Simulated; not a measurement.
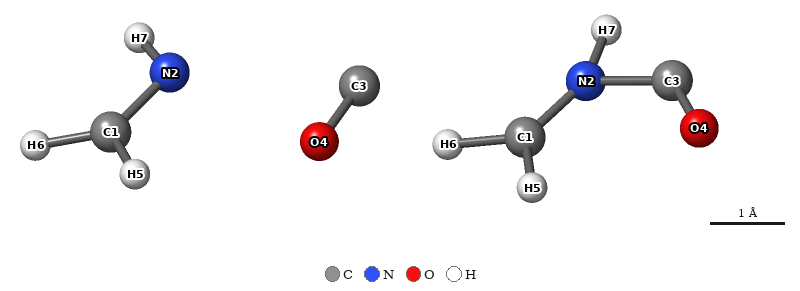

Two geometries of C₂H₃NO, drawn at one scale. One is the start of a relaxation, the other its converged end. A ball-and-stick model, seen from a free direction.

Computed with RKS PBE0-D4/def2-SVPD. Set-up: no spin polarisation; force threshold 0.02 eV/Å; at most 50 steps.

> Which one is relaxed?

The left one is the relaxed one. The run was meant to prepare an end point of a later path (hydrogen shift) calculation, from a guessed geometry; whether the relaxed structure still is that end point isn't judged here. C3 moves most after the best rigid fit: 1.39 Å. By element the largest moves are C 1.39 Å, H 0.99 Å, O 0.54 Å, N 0.37 Å. Among the contacts that change: N2–C3 1.363 → 3.089 Å, C1–C3 2.167 → 3.637 Å, C1–H6 1.171 → 1.103 Å, C3–O4 1.180 → 1.131 Å. Bonds break: N2–C3 (1.36 → 3.09 Å). Among the angles between lasting bonds that change: C1–N2–H7 150.3° → 111.9°, N2–C1–H5 128.8° → 119.0°, H5–C1–H6 111.2° → 116.5°. The energy falls by 3.674 eV in 28 accepted moves (33 points after the start). Largest force component: 8.1 eV/Å at the start, 0.0051 eV/Å at the end. The line search rejected the trial steps at points 10, 15, 18, 21, 25 of the run, counted from 0.

Cost: the PBE0-D4/def2-SVPD relaxation behind this (7 atoms in its input) needed 43 s (wall time) on 2 threads of Arm Neoverse V2, with a peak memory of 0.18 GiB. Launch command: `dft run input.yaml --threads 2 --pin off --max-ram 3072MiB --backend cpu --events-out ev --progress --plain --runs-dir out`. The host was shared with other jobs. The program was a development build.
